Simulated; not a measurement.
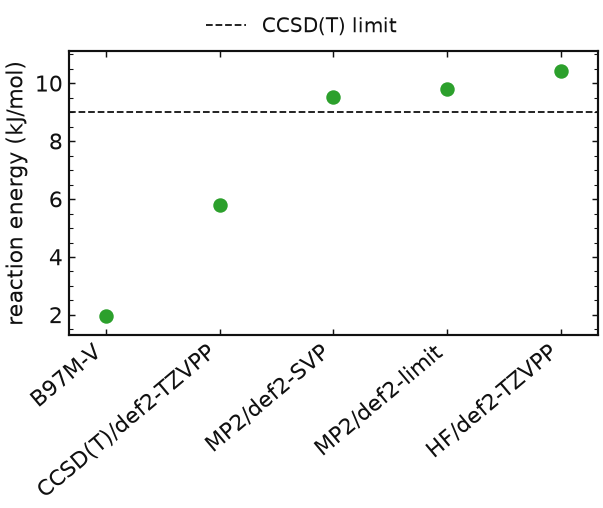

Electronic reaction energy of PNH₄Te (NP[TeH]) + SiH₄S ([SiH3]S) → SiPNH₆S (NPS[SiH3]) + H₂Te ([TeH2]) (SMILES in brackets) at several levels (functionals in def2-TZVPP unless a basis is named), isolated molecules at PBE0-D4 triple-zeta geometries, minima by their frequencies, no zero-point or thermal terms. The line is frozen-core CCSD(T) at the basis limit (MP2 extrapolated from triple and quadruple zeta, plus CCSD(T) less MP2 in a smaller set). The distance of CCSD(T)/def2-TZVPP and MP2/def2-SVP to the limit includes basis error. Core potentials past Kr.

**What range do the values span, the line included?**

From 2.0 kJ/mol (B97M-V) to 10.4 kJ/mol (HF/def2-TZVPP).

**Which level comes closest to the line (CCSD(T) limit), and which misses most?**

Closest MP2/def2-SVP (9.5 kJ/mol), against 9.0 kJ/mol; farthest B97M-V (2.0 kJ/mol).

Caveats: outer-core shells are correlated without core-valence functions, which makes the correlated values less sure; spin-orbit coupling is left out, and with Te it can shift these values; one conformer of each flexible molecule.
